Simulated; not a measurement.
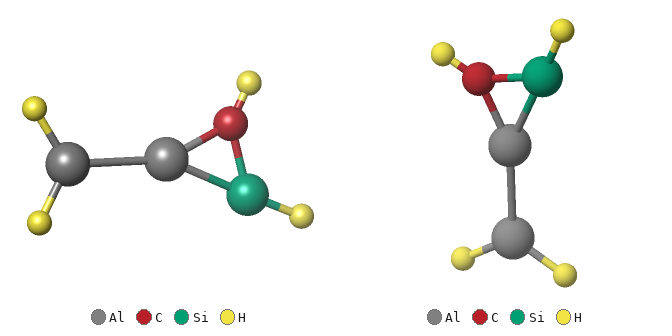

Two views of one molecule.

The geometry was computed by an optimisation with PBE0-D4/def2-TZVP. No frequency run is at hand to confirm it as a minimum.

**Count the atoms of each element.**

CH₄Al₂Si, 8 atoms: 1 carbon, 4 hydrogen, 2 aluminium and 1 silicon.

**Count the bonded pairs by element.**

2 Al–H, 1 Al–Al, 1 C–Al, 1 Si–H, 1 C–Si, 1 C–H, 1 Al–Si. Sticks follow a distance rule.

**What is the point group of this geometry?**

Cs.

**How many sets of symmetry-equivalent atoms are there?**

8: 1 Al, 1 Al, 1 C, 1 Si, 1 H, 1 H, 1 H, 1 H.

The parts below concern this one geometry. Atoms keep their numbers from picture to picture.

Shape

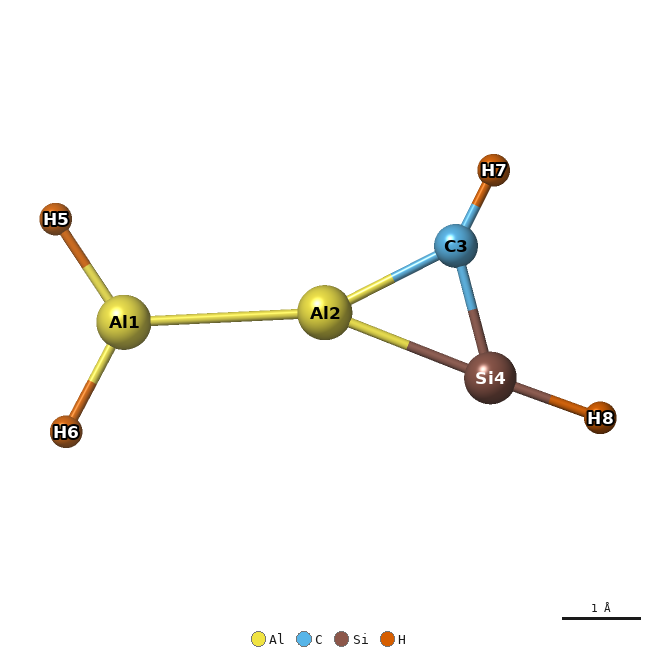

The atoms are numbered. No frequency run is at hand to confirm it as a minimum.

Which atoms are bonded, and how long are the bonds?

```json
{"bond": "Al1–Al2", "length (Å)": "2.586"}
{"bond": "Al1–H5", "length (Å)": "1.590"}
{"bond": "Al1–H6", "length (Å)": "1.588"}
{"bond": "Al2–C3", "length (Å)": "1.891"}
{"bond": "Al2–Si4", "length (Å)": "2.291"}
{"bond": "C3–Si4", "length (Å)": "1.754"}
{"bond": "C3–H7", "length (Å)": "1.085"}
{"bond": "Si4–H8", "length (Å)": "1.503"}
```

Electronic properties

No frequency run is at hand to confirm it as a minimum. Level of theory: RKS PBE0-D4/def2-TZVPP.

What does the calculation give?

- HOMO energy (Kohn–Sham orbital): −6.39 eV
- LUMO energy (Kohn–Sham orbital): −2.75 eV
- HOMO–LUMO gap: 3.64 eV
- dispersion correction: −14.9 kJ/mol

Dipole moment

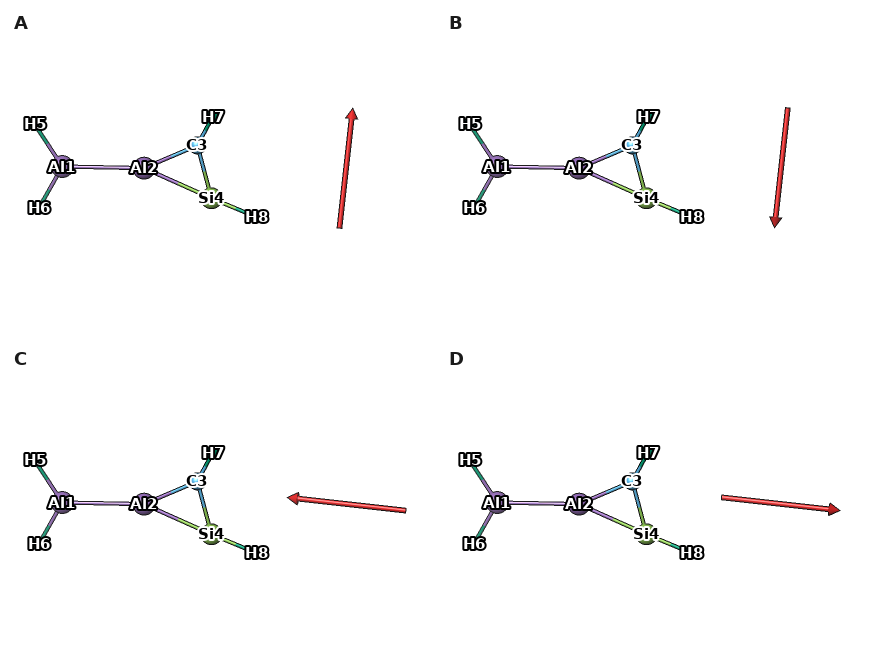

The same molecule four times, each with an arrow. No frequency run is at hand to confirm it as a minimum. Level of theory: RKS PBE0-D4/def2-TZVP.

**Which arrow points along the dipole moment, from the negative to the positive end?**

C. The dipole moment is 1.06 D; it points from the side of H8 to the side of H5 (the outermost atoms at the two ends).

Charges

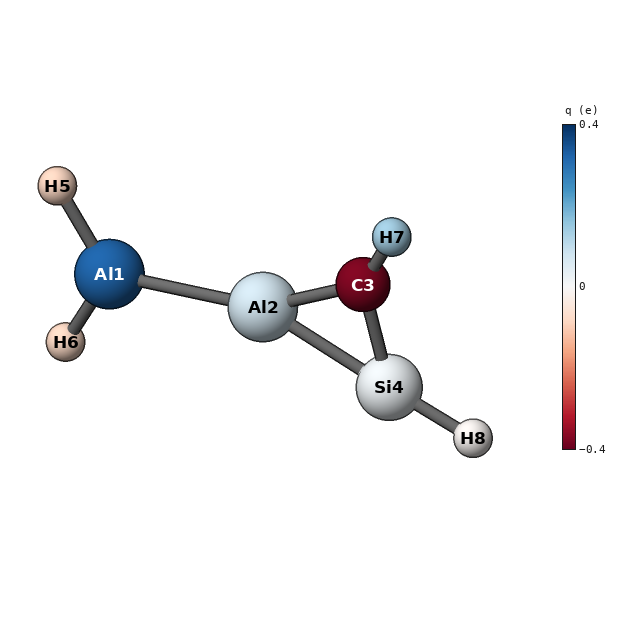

Atoms are coloured by their Mulliken charges. No frequency run is at hand to confirm it as a minimum. Level of theory: RKS PBE0-D4/def2-TZVP.

List the Mulliken charges.

```csv
atom,value (e)
Al1,0.32
Al2,0.07
C3,−0.37
Si4,0.02
H5,−0.08
H6,−0.08
H7,0.14
H8,−0.01
```

Mulliken values depend strongly on the basis set and can even reverse the polarity of a bond.

Wall time of the runs with 8 atoms in the input: PBE0-D4/def2-TZVPP, 4.3 s; PBE0-D4/def2-TZVP, 35 s. They ran on 2 threads of Arm Neoverse V2. Launch command: `dft run in.yaml --threads 2 --pin off --events-out ev --progress --plain --max-ram 4352MiB`. Each time covers all that its run computed. The hosts were shared with other jobs. The program was a development build.
